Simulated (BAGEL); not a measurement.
# SiPH4Cl+ (SMILES [PH2+][SiH2]Cl): ROHF/aug-cc-pVDZ (density fitting with qzvpp-jkfit)

What is the vertical doublet–quartet gap of SiPH4Cl+ at ROHF/aug-cc-pVDZ (density fitting with qzvpp-jkfit)? 

Program for the calculation: BAGEL 1.2.2.

3 further runs of the same task are left out: 3 set aside as unsound or not needed. Runs told in other sessions of the task aren't counted.

**1. Starting point**

SiPH4Cl+: 7 atoms, total charge +1, spin state doublet. SMILES: `[PH2+][SiH2]Cl`. The coordinates come from a GFN2-xTB relaxation. This is one conformer, not always the lowest.

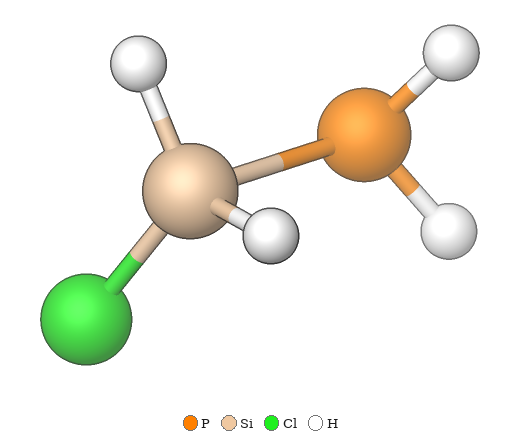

The structure, seen from a chosen angle (phosphorus orange, silicon light orange, chlorine green, hydrogen white).

**2. The energy at ROHF/aug-cc-pVDZ (density fitting with qzvpp-jkfit)**

The input, calc.json:

```json
{ "bagel" : [

{
  "title" : "molecule",
  "basis" : "aug-cc-pvdz.json",
  "df_basis" : "qzvpp-jkfit",
  "angstrom" : true,
  "geometry" : [
    { "atom" : "P", "xyz" : [   -1.298530,    0.216930,   -0.350690 ] },
    { "atom" : "Si", "xyz" : [    0.906470,   -0.130240,    0.590350 ] },
    { "atom" : "Cl", "xyz" : [    0.948810,   -1.918810,    1.392180 ] },
    { "atom" : "H", "xyz" : [   -1.688430,   -0.641210,   -1.373930 ] },
    { "atom" : "H", "xyz" : [   -1.405610,    1.409140,   -1.058760 ] },
    { "atom" : "H", "xyz" : [    0.913740,    1.027050,    1.473130 ] },
    { "atom" : "H", "xyz" : [    1.623550,    0.037150,   -0.672280 ] }
  ]
},
{
  "title" : "rohf",
  "charge" : 1,
  "nopen" : 1
},
{
  "title" : "print",
  "file" : "orbitals.molden",
  "orbitals" : true
}

]}
```

The basis set aug-cc-pVDZ is read from a file made from the Basis Set Exchange's data (not shown).

Run with:

```console
$ BAGEL_NUM_THREADS=1 BAGEL calc.json > calc.out
```

Standard output:

```text
* using 1 threads per process

  ===============================================================
  ===============================================================

  *** Geometry ***

  { "atom" : "P", "xyz" : [     -2.453866,      0.409938,     -0.662708 ] },
  { "atom" : "Si", "xyz" : [      1.712980,     -0.246118,      1.115600 ] },
  { "atom" : "Cl", "xyz" : [      1.792991,     -3.626025,      2.630839 ] },
  { "atom" : "H", "xyz" : [     -3.190670,     -1.211711,     -2.596351 ] },
  { "atom" : "H", "xyz" : [     -2.656218,      2.662889,     -2.000766 ] },
  { "atom" : "H", "xyz" : [      1.726718,      1.940843,      2.783812 ] },
  { "atom" : "H", "xyz" : [      3.068065,      0.070203,     -1.270425 ] },

  Number of auxiliary basis functions:      456

  Since a DF basis is specified, we compute 2- and 3-index integrals:
    o Being stored without compression. Storage requirement is 0.050 GB

  Number of basis functions:      117
  Number of electrons      :       50

    * METHOD: MOLECULE                             0.23

  *** Open-shell HF ***

  === Nuclear Repulsion ===
   190.8391932356

      * DIIS with orbital gradients will be used.

  === ROHF iteration (aug-cc-pvdz.json) ===
      0      -1091.09870711          0.02533367           0.21
      1      -1091.22809418          0.00946806           0.21
      2      -1091.24805631          0.00406878           0.21
      3      -1091.25211506          0.00113492           0.21
      4      -1091.25274180          0.00042531           0.20
      5      -1091.25292441          0.00023417           0.20
      6      -1091.25298312          0.00008140           0.21
      7      -1091.25302677          0.00003458           0.21
      8      -1091.25303717          0.00001021           0.21
      9      -1091.25304156          0.00000358           0.21
     10      -1091.25304288          0.00000159           0.21
     11      -1091.25304289          0.00000037           0.20
     12      -1091.25304294          0.00000013           0.20
     13      -1091.25304294          0.00000004           0.20
     14      -1091.25304294          0.00000002           0.20
     15      -1091.25304294          0.00000001           0.20
     16      -1091.25304294          0.00000001           0.20
    * SCF iteration converged.

    * S^2 (ROHF) is 0.7500

    * Permanent dipole moment:
           (    0.962970,    -1.290283,     1.061976) a.u.

    * METHOD: ROHF                                 3.69

    * METHOD: PRINT                                0.02

  ===============================================================
```

Run time: 4.2 s. Hardware: 1 thread of Arm Neoverse V2, shared host; peak memory 0.15 GiB.

**3. The quartet, same level**

The input, input.json:

```json
{ "bagel" : [

{
  "title" : "molecule",
  "basis" : "aug-cc-pvdz.json",
  "df_basis" : "qzvpp-jkfit",
  "angstrom" : "true",
  "geometry" : [
    { "atom" : "P", "xyz" : [   -1.298530,    0.216930,   -0.350690 ] },
    { "atom" : "Si", "xyz" : [    0.906470,   -0.130240,    0.590350 ] },
    { "atom" : "Cl", "xyz" : [    0.948810,   -1.918810,    1.392180 ] },
    { "atom" : "H", "xyz" : [   -1.688430,   -0.641210,   -1.373930 ] },
    { "atom" : "H", "xyz" : [   -1.405610,    1.409140,   -1.058760 ] },
    { "atom" : "H", "xyz" : [    0.913740,    1.027050,    1.473130 ] },
    { "atom" : "H", "xyz" : [    1.623550,    0.037150,   -0.672280 ] }
  ]
},
{ "title" : "rohf", "charge" : 1, "nopen" : 3 },
{ "title" : "print", "file" : "orbitals.molden", "orbitals" : "true" }

]}
```

The basis set aug-cc-pVDZ is read from a file made from the Basis Set Exchange's data (not shown).

Run with:

```console
$ BAGEL_NUM_THREADS=1 BAGEL input.json > input.out
```

Standard output:

```text
* using 1 threads per process

  ===============================================================
  ===============================================================

  *** Geometry ***

  { "atom" : "P", "xyz" : [     -2.453866,      0.409938,     -0.662708 ] },
  { "atom" : "Si", "xyz" : [      1.712980,     -0.246118,      1.115600 ] },
  { "atom" : "Cl", "xyz" : [      1.792991,     -3.626025,      2.630839 ] },
  { "atom" : "H", "xyz" : [     -3.190670,     -1.211711,     -2.596351 ] },
  { "atom" : "H", "xyz" : [     -2.656218,      2.662889,     -2.000766 ] },
  { "atom" : "H", "xyz" : [      1.726718,      1.940843,      2.783812 ] },
  { "atom" : "H", "xyz" : [      3.068065,      0.070203,     -1.270425 ] },

  Number of auxiliary basis functions:      456

  Since a DF basis is specified, we compute 2- and 3-index integrals:
    o Being stored without compression. Storage requirement is 0.050 GB

  Number of basis functions:      117
  Number of electrons      :       50

    * METHOD: MOLECULE                             0.22

  *** Open-shell HF ***

  === Nuclear Repulsion ===
   190.8391932356

      * DIIS with orbital gradients will be used.

  === ROHF iteration (aug-cc-pvdz.json) ===
      0      -1090.71456869          0.02826139           0.20
      1      -1090.85859010          0.01868145           0.21
      2      -1090.92101663          0.01046137           0.20
      3      -1090.96204296          0.00258660           0.21
      4      -1090.97025289          0.00157225           0.22
      5      -1090.97634424          0.00104925           0.21
      6      -1090.97965181          0.00081163           0.20
      7      -1090.98167600          0.00062964           0.23
      8      -1090.98299269          0.00046343           0.21
      9      -1090.98377347          0.00029006           0.22
     10      -1090.98407524          0.00022371           0.22
     11      -1090.98424792          0.00021548           0.19
     12      -1090.98427103          0.00013539           0.22
     13      -1090.98437575          0.00012894           0.19
     14      -1090.98443895          0.00012685           0.21
     15      -1090.98456330          0.00012303           0.20
     16      -1090.98477344          0.00011683           0.21
     17      -1090.98487192          0.00011436           0.21
     18      -1090.98540857          0.00029806           0.18
     19      -1090.98554187          0.00019128           0.21
     20      -1090.98553817          0.00018924           0.18
     21      -1090.98548787          0.00012215           0.21
     22      -1090.98561081          0.00013151           0.20
     23      -1090.98581304          0.00009539           0.20
     24      -1090.98594175          0.00006782           0.20
     25      -1090.98606905          0.00012527           0.18
     26      -1090.98610877          0.00005390           0.20
     27      -1090.98613016          0.00008221           0.19
     28      -1090.98616415          0.00004867           0.21
     29      -1090.98618032          0.00007397           0.18
     30      -1090.98621725          0.00005252           0.20
     31      -1090.98620989          0.00001976           0.19
     32      -1090.98622151          0.00000921           0.20
     33      -1090.98622302          0.00000616           0.18
     34      -1090.98622141          0.00000344           0.20
     35      -1090.98622328          0.00000142           0.19
     36      -1090.98622320          0.00000097           0.18
     37      -1090.98622338          0.00000081           0.20
     38      -1090.98622344          0.00000068           0.19
     39      -1090.98622349          0.00000062           0.19
     40      -1090.98622354          0.00000057           0.21
     41      -1090.98622353          0.00000050           0.19
     42      -1090.98622370          0.00000047           0.18
     43      -1090.98622349          0.00000020           0.21
     44      -1090.98622354          0.00000018           0.18
     45      -1090.98622350          0.00000009           0.18
     46      -1090.98622347          0.00000004           0.21
     47      -1090.98622347          0.00000003           0.18
     48      -1090.98622347          0.00000002           0.19
     49      -1090.98622348          0.00000002           0.22
     50      -1090.98622347          0.00000001           0.18
     51      -1090.98622347          0.00000001           0.18
     52      -1090.98622347          0.00000000           0.20
    * SCF iteration converged.

    * S^2 (ROHF) is 3.7500

    * Permanent dipole moment:
           (    0.496002,    -1.087366,     0.828419) a.u.

    * METHOD: ROHF                                10.70

    * METHOD: PRINT                                0.02

  ===============================================================
```

It took 11 s on 1 thread of Arm Neoverse V2, shared host; peak memory 0.15 GiB.

**4. What came out**

At ROHF/aug-cc-pVDZ (density fitting with qzvpp-jkfit):

| quantity | value |
| --- | --- |
| doublet: total energy | -1091.25304 Eh |
| doublet: ⟨S²⟩ | 0.750 |
| quartet: total energy | -1090.98622 Eh |
| quartet: ⟨S²⟩ | 3.750 |
| vertical energy of the quartet above the doublet | 7.261 eV |

At this shape the quartet lies 7.26 eV (167 kcal/mol) above the doublet.
